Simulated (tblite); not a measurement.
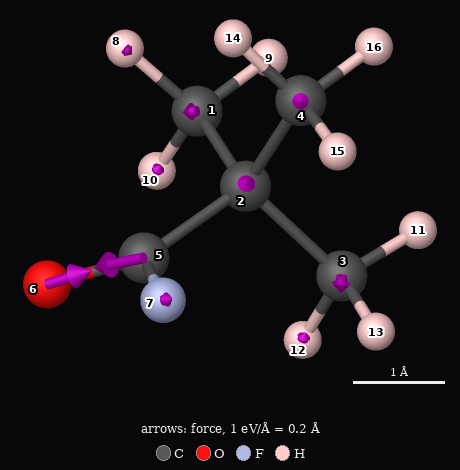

Starting geometry of C5H9FO with the computed forces as purple arrows. The picture is a ball-and-stick view, seen from a free direction.

Computed with GFN2-xTB geometry optimisation, gas phase in tblite. 

Question: Is this structure relaxed? If not, where do the atoms go?

Answer: It isn't relaxed: the largest force vector, on C5, is 3.79 eV/Å. The final displacements have little in common with the starting forces (cosine between the two patterns 0.17). The atom that moves furthest after the best rigid fit is F7 (0.36 Å). By element the largest moves are F 0.36 Å, O 0.33 Å, H 0.07 Å, C 0.05 Å. Near-neighbour distances that change, for instance: C5–O6 1.226 → 1.179 Å, C5–F7 1.330 → 1.370 Å, C2–C5 1.527 → 1.504 Å, C3–H12 1.108 → 1.088 Å. Bond angles that change, for instance: C2–C5–F7 118.0° → 111.3°, C2–C5–O6 124.9° → 130.3°, C2–C4–H16 112.2° → 109.6°. After 68 geometry steps the energy has fallen by 4.39 kcal/mol.
